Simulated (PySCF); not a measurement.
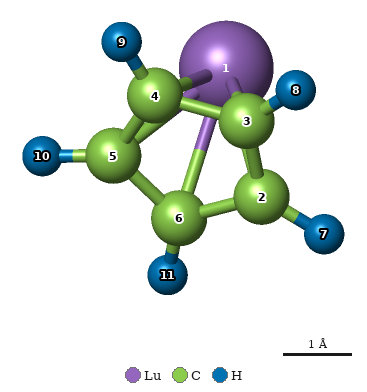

This is the input geometry for a relaxation of C5H5Lu (charge +2). The picture is a ball-and-stick view, seen from a free direction.

All numbers below come from RKS PBE0, Lu lcecp-1-SVP with ECP60, C def2-SVP, H def2-SVP; non-relativistic Hamiltonian with scalar-relativistic core potentials; density fitting (PySCF).

The input:
```
mol = gto.M(atom='''
Lu     0.00000     0.00000    -0.59550
C      1.21000    -0.00000     1.59790
C      0.37391     1.15078     1.59790
C     -0.97891     0.71122     1.59790
C     -0.97891    -0.71122     1.59790
C      0.37391    -1.15078     1.59790
H      2.29997    -0.00001     1.64790
H      0.71074     2.18740     1.64790
H     -1.86071     1.35189     1.64790
H     -1.86072    -1.35188     1.64790
H      0.71072    -2.18740     1.64790''',
    basis={'Lu': 'lcecp-1-SVP', 'C': 'def2-SVP', 'H': 'def2-SVP'},
    ecp={'Lu': 'lcecp-1-SVP'},
    charge=2, spin=0)
mf = dft.RKS(mol, xc='PBE0')
mf.grids.atom_grid = (50, 194)  # f atoms: at least (60, 302), unpruned
mf = mf.density_fit()  # Lu AutoAux, C def2-universal-JKFIT, H def2-universal-JKFIT
mf.conv_tol = 1e-08; mf.max_cycle = 55
mf.kernel(dm0)
# quasi-Newton relaxation in Cartesian coordinates to a largest gradient under 0.00045 Eh/bohr, steps kept in the point group
```

Launched with:
```bash
OMP_NUM_THREADS=2 python run.py
```

> Predict the outcome.

Lu1 moves most after the best rigid fit: 0.075 Å. By element the largest moves are Lu 0.075 Å, H 0.014 Å, C 0.003 Å. Some distances before and after: Lu1–C2 2.505 → 2.439 Å, C2–H7 1.091 → 1.096 Å. After 5 geometry steps the energy has fallen by 0.059 eV. Largest force component: 1.4 eV/Å at the start, 0.0033 eV/Å at the end. The run took 38 s on 2 threads of Arm Neoverse V1, with other jobs on the host, peak memory 1.7 GiB.

The structure at the end:

```xyz
11

Lu    0.0000    0.0000   -0.5207
C     1.2121    0.0000    1.5955
C     0.3746    1.1528    1.5955
C    -0.9806    0.7124    1.5955
C    -0.9806   -0.7125    1.5955
C     0.3746   -1.1528    1.5955
H     2.3071    0.0000    1.6354
H     0.7129    2.1941    1.6354
H    -1.8664    1.3561    1.6354
H    -1.8664   -1.3561    1.6354
H     0.7129   -2.1941    1.6354
```

The end point in the same view:

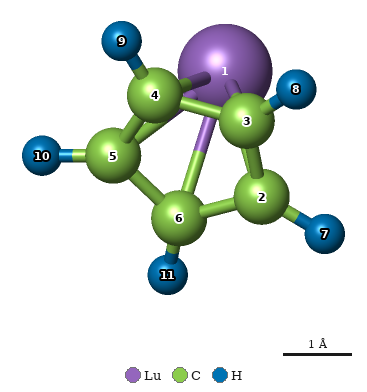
